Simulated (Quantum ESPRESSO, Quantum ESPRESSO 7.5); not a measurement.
# Complex bands of GaP (zinc blende type) under compression and tension

Aim: the equilibrium lattice constant of GaP (zinc blende type), and how gap and tunnelling decay along [001] change around it.

Program: Quantum ESPRESSO 7.5. Level of theory: plane-wave DFT, PBE, GBRV ultrasoft pseudopotentials. Results are calculated unless marked as measured.

### Step 1. The structure

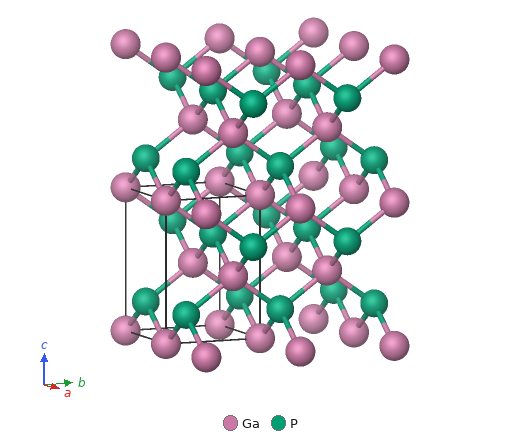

The starting structure, seen from the side, with the c axis up (gallium pink, phosphorus teal). 2×2×2 cells are drawn. Some periodic images of atoms are drawn too.

### Step 2. Self-consistent run, a = 5.179 Å

pwcond needs a cell whose third axis lies along the current and stands perpendicular to the other two.

a0.scf.in reads:

```
&control
  prefix = 'a0.scf'
  outdir = './out'
  pseudo_dir = './pseudo'
  calculation = 'scf'
  tprnfor = .true.
/
&system
  ibrav = 0
  nat = 4
  ntyp = 2
  ecutwfc = 40
  ecutrho = 200
  occupations = 'fixed'
  nbnd = 28
/
&electrons
  conv_thr = 1e-09
  mixing_beta = 0.6
  electron_maxstep = 120
/
ATOMIC_SPECIES
  Ga  69.7230  ga_pbe_v1.4.uspp.F.UPF
  P   30.9738  p_pbe_v1.5.uspp.F.UPF
CELL_PARAMETERS angstrom
  3.66210601976513 0.00000000000000 0.00000000000000
  0.00000000000000 3.66210601976513 0.00000000000000
  0.00000000000000 0.00000000000000 5.17900000000000
ATOMIC_POSITIONS crystal
  Ga  0.000000000000 0.000000000000 0.000000000000
  P   0.500000000000 0.000000000000 0.250000000000
  Ga  0.500000000000 0.500000000000 0.500000000000
  P   0.000000000000 0.500000000000 0.750000000000
K_POINTS automatic
  6 6 6 0 0 0
```

Command:

```sh
$ OMP_NUM_THREADS=1 mpirun -n 4 pw.x -nk 4 -in a0.scf.in > a0.scf.out
```

Log:

```text
Program PWSCF v.7.5 starts
[citation notice left out]

     Parallel version (MPI & OpenMP), running on       4 processor cores
     Number of MPI processes:                 4
     Threads/MPI process:                     1

     MPI processes distributed on     1 nodes
[...]
Current dimensions of program PWSCF are:
     Max number of different atomic species (ntypx) = 10
     Max number of k-points (npk) =  40000
     Max angular momentum in pseudopotentials (lmaxx) =  4
     Found identity + ( -0.5000 -0.5000 -0.5000) symmetry
     This is a supercell, fractional translations are disabled
     Message from routine setup:
     using ibrav=0 with symmetry is DISCOURAGED, use correct ibrav instead

     K-points division:     npool     =       4
     Subspace diagonalization in iterative solution of the eigenvalue problem:
     a serial algorithm will be used

     G-vector sticks info
     --------------------
     sticks:   dense  smooth     PW     G-vecs:    dense   smooth      PW
     Sum         761     609    185                22365    15983    2773

     Using Slab Decomposition

     bravais-lattice index     =            0
     lattice parameter (alat)  =       6.9204  a.u.
     unit-cell volume          =     468.7101 (a.u.)^3
     number of atoms/cell      =            4
     number of atomic types    =            2
     number of electrons       =        48.00
     number of Kohn-Sham states=           28
     kinetic-energy cutoff     =      40.0000  Ry
     charge density cutoff     =     200.0000  Ry
     scf convergence threshold =      1.0E-09
     mixing beta               =       0.6000
     number of iterations used =            8  plain     mixing
     Exchange-correlation=  SLA  PW   PBX  PBC
                           (   1   4   3   4   0   0   0)

     celldm(1)=   6.920377  celldm(2)=   0.000000  celldm(3)=   0.000000
     celldm(4)=   0.000000  celldm(5)=   0.000000  celldm(6)=   0.000000

     crystal axes: (cart. coord. in units of alat)
               a(1) = (   1.000000   0.000000   0.000000 )
               a(2) = (   0.000000   1.000000   0.000000 )
               a(3) = (   0.000000   0.000000   1.414214 )

     reciprocal axes: (cart. coord. in units 2 pi/alat)
               b(1) = (  1.000000  0.000000  0.000000 )
               b(2) = (  0.000000  1.000000  0.000000 )
               b(3) = (  0.000000  0.000000  0.707107 )

     PseudoPot. # 1 for Ga read from file:
     ./pseudo/ga_pbe_v1.4.uspp.F.UPF
     Pseudo is Ultrasoft + core correction, Zval = 19.0
     Generated by new atomic code, or converted to UPF format
     Using radial grid of  871 points,  6 beta functions with:
                l(1) =   0
                l(2) =   0
                l(3) =   1
                l(4) =   1
                l(5) =   2
                l(6) =   2
     Q(r) pseudized with  8 coefficients,  rinner =    1.250   1.250   1.250
                                                       1.250   1.250

     PseudoPot. # 2 for P  read from file:
     ./pseudo/p_pbe_v1.5.uspp.F.UPF
     Pseudo is Ultrasoft + core correction, Zval =  5.0
     Generated by new atomic code, or converted to UPF format
     Using radial grid of  903 points,  6 beta functions with:
                l(1) =   0
                l(2) =   0
                l(3) =   1
                l(4) =   1
                l(5) =   2
                l(6) =   2
     Q(r) pseudized with  8 coefficients,  rinner =    1.300   1.300   1.300
                                                       1.300   1.300

     atomic species   valence    mass     pseudopotential
     Ga               19.00    69.72300     Ga( 1.00)
     P                 5.00    30.97380     P ( 1.00)

      8 Sym. Ops. (no inversion) found

   Cartesian axes

     site n.     atom                  positions (alat units)
         1        Ga     tau(   1) = (   0.0000000   0.0000000   0.0000000  )
         2        P      tau(   2) = (   0.5000000   0.0000000   0.3535534  )
         3        Ga     tau(   3) = (   0.5000000   0.5000000   0.7071068  )
         4        P      tau(   4) = (   0.0000000   0.5000000   1.0606602  )

     number of k points=    40
                       cart. coord. in units 2pi/alat
        k(    1) = (   0.0000000   0.0000000   0.0000000), wk =   0.0092593
        k(    2) = (   0.0000000   0.0000000   0.1178511), wk =   0.0185185
        k(    3) = (   0.0000000   0.0000000   0.2357023), wk =   0.0185185
        k(    4) = (   0.0000000   0.0000000  -0.3535534), wk =   0.0092593
        k(    5) = (   0.0000000   0.1666667   0.0000000), wk =   0.0370370
        k(    6) = (   0.0000000   0.1666667   0.1178511), wk =   0.0740741
        k(    7) = (   0.0000000   0.1666667   0.2357023), wk =   0.0740741
        k(    8) = (   0.0000000   0.1666667  -0.3535534), wk =   0.0370370
        k(    9) = (   0.0000000   0.3333333   0.0000000), wk =   0.0370370
        k(   10) = (   0.0000000   0.3333333   0.1178511), wk =   0.0740741
[...]
k(   40) = (  -0.5000000  -0.5000000  -0.3535534), wk =   0.0092593

     Dense  grid:    22365 G-vectors     FFT dimensions: (  32,  32,  45)

     Smooth grid:    15983 G-vectors     FFT dimensions: (  27,  27,  40)

     Estimated max dynamical RAM per process >      43.37 MB

     Estimated total dynamical RAM >     157.08 MB

     Check: negative core charge=   -0.000001

     Initial potential from superposition of free atoms

     starting charge      45.9997, renormalised to      48.0000
     Starting wfcs are   32 randomized atomic wfcs

     total cpu time spent up to now is        1.3 secs

     per-process dynamical memory:    37.0 Mb

     Self-consistent Calculation

     iteration #  1     ecut=    40.00 Ry     beta= 0.60
     Davidson diagonalization with overlap
     ethr =  1.00E-02,  avg # of iterations =  3.5

     total cpu time spent up to now is        2.1 secs

     total energy              =    -853.13829835 Ry
     estimated scf accuracy    <      14.49361995 Ry

     iteration #  2     ecut=    40.00 Ry     beta= 0.60
[...]
total energy              =    -861.02254727 Ry
     estimated scf accuracy    <       8.86406350 Ry

     iteration #  3     ecut=    40.00 Ry     beta= 0.60
[...]
total energy              =    -861.75191618 Ry
     estimated scf accuracy    <       0.74694895 Ry

     iteration #  4     ecut=    40.00 Ry     beta= 0.60
[...]
total energy              =    -861.75354502 Ry
     estimated scf accuracy    <       0.12095422 Ry

     iteration #  5     ecut=    40.00 Ry     beta= 0.60
[...]
total energy              =    -861.78342712 Ry
     estimated scf accuracy    <       0.00034502 Ry

     iteration #  6     ecut=    40.00 Ry     beta= 0.60
[...]
total energy              =    -861.78385643 Ry
     estimated scf accuracy    <       0.00031565 Ry

     iteration #  7     ecut=    40.00 Ry     beta= 0.60
[...]
total energy              =    -861.78381592 Ry
     estimated scf accuracy    <       0.00012561 Ry

     iteration #  8     ecut=    40.00 Ry     beta= 0.60
[...]
total energy              =    -861.78382400 Ry
     estimated scf accuracy    <       0.00001125 Ry

     iteration #  9     ecut=    40.00 Ry     beta= 0.60
[...]
total energy              =    -861.78383052 Ry
     estimated scf accuracy    <       0.00000109 Ry

     iteration # 10     ecut=    40.00 Ry     beta= 0.60
[...]
total energy              =    -861.78383056 Ry
     estimated scf accuracy    <       0.00000034 Ry

     iteration # 11     ecut=    40.00 Ry     beta= 0.60
[...]
total energy              =    -861.78383066 Ry
     estimated scf accuracy    <          2.8E-09 Ry

     iteration # 12     ecut=    40.00 Ry     beta= 0.60
[...]
End of self-consistent calculation

          k = 0.0000 0.0000 0.0000 (  1963 PWs)   bands (ev):

   -84.3424 -84.3414 -84.3413 -84.3413 -84.3406 -84.3406  -5.0873  -4.8908
    -4.8908  -4.8903  -4.8021  -4.7817  -4.7817  -4.7329  -4.7320  -4.6955
    -3.8294  -0.0832   2.3847   6.6668   6.6668   9.9364   9.9371   9.9371
    11.2283  11.5428  13.0603  13.7404

          k = 0.0000 0.0000 0.1179 (  1976 PWs)   bands (ev):

   -84.3425 -84.3418 -84.3414 -84.3414 -84.3406 -84.3406  -5.0789  -4.9153
    -4.8839  -4.8839  -4.7969  -4.7896  -4.7896  -4.7364  -4.7296  -4.6980
    -3.6763  -0.6851   3.1389   6.8048   6.8048   9.1719   9.5112   9.5112
    11.2144  11.9078  13.3326  13.8160

          k = 0.0000 0.0000 0.2357 (  1996 PWs)   bands (ev):

   -84.3429 -84.3418 -84.3414 -84.3414 -84.3409 -84.3409  -5.0545  -4.9663
    -4.8650  -4.8650  -4.8106  -4.8106  -4.7830  -4.7475  -4.7229  -4.7047
    -3.2418  -1.6756   4.5711   7.2100   7.2100   7.7299   8.6725   8.6725
    11.4239  12.6100  12.7365  14.5880

          k = 0.0000 0.0000-0.3536 (  1996 PWs)   bands (ev):

   -84.3423 -84.3423 -84.3412 -84.3412 -84.3411 -84.3411  -5.0158  -5.0158
    -4.8383  -4.8383  -4.8382  -4.8382  -4.7647  -4.7647  -4.7138  -4.7138
    -2.5621  -2.5621   6.1514   6.1514   7.8534   7.8534   7.8534   7.8534
    11.9098  11.9098  13.8579  13.8580

          k = 0.0000 0.1667 0.0000 (  1972 PWs)   bands (ev):

   -84.3422 -84.3415 -84.3414 -84.3412 -84.3411 -84.3406  -5.0761  -4.9312
    -4.8830  -4.8782  -4.8061  -4.7886  -4.7803  -4.7350  -4.7310  -4.7037
    -3.5278  -0.0367   2.5018   5.6250   6.9002   8.2222   9.0698   9.8033
    11.6108  13.3103  13.5061  14.0201

          k = 0.0000 0.1667 0.1179 (  1993 PWs)   bands (ev):

   -84.3424 -84.3419 -84.3415 -84.3413 -84.3411 -84.3409  -5.0693  -4.9450
    -4.8779  -4.8775  -4.8101  -4.7966  -4.7785  -4.7330  -4.7321  -4.7045
    -3.3832  -0.5534   3.0558   5.8879   7.0305   7.3707   9.4666   9.4670
    11.7562  12.9488  13.4894  14.3982

[...]
highest occupied, lowest unoccupied level (ev):     9.9371   11.2144

!    total energy              =    -861.78383067 Ry
     estimated scf accuracy    <          2.2E-10 Ry

     The total energy is the sum of the following terms:
     one-electron contribution =    -759.86231422 Ry
     hartree contribution      =     400.23808374 Ry
     xc contribution           =    -109.36387430 Ry
     ewald contribution        =    -392.79572589 Ry

     convergence has been achieved in  12 iterations

     Forces acting on atoms (cartesian axes, Ry/au):

     atom    1 type  1   force =     0.00000000    0.00000000    0.00000000
     atom    2 type  2   force =     0.00000000    0.00000000   -0.00001208
     atom    3 type  1   force =     0.00000000    0.00000000    0.00000000
     atom    4 type  2   force =     0.00000000    0.00000000    0.00001208

     Total force =     0.000017     Total SCF correction =     0.000001

[...]
=------------------------------------------------------------------------------=
   JOB DONE.
=------------------------------------------------------------------------------=
```

Wall time 11 s (4 MPI ranks of Intel Xeon Platinum 8375C at 2.90GHz (Ice Lake), shared host); peak memory 0.35 GiB.

Read from the output:

```
free energy                          : -11725.1663 eV
valence top, on the run's zero       : 9.937 eV
conduction bottom, on the run's zero : 11.21 eV
gap by band count                    : 1.277 eV
```

(Continued in part 2 of 4.)

[Logs are printed without paths, hosts, clocks, repeated set-up lines and the standing remarks that a program may print on its own settings, such as how far it seeks lower states.]

[Hosts, paths, dates, database ids (printed as entryN), source tags and the programs' standing remarks are cut or masked in the printed files.]

[Maps of the electrostatic potential energy from the unnamed code leave out the sawtooth potential of an applied field or a dipole correction, so their vacuum need not be flat; planar profiles and work functions include it.]
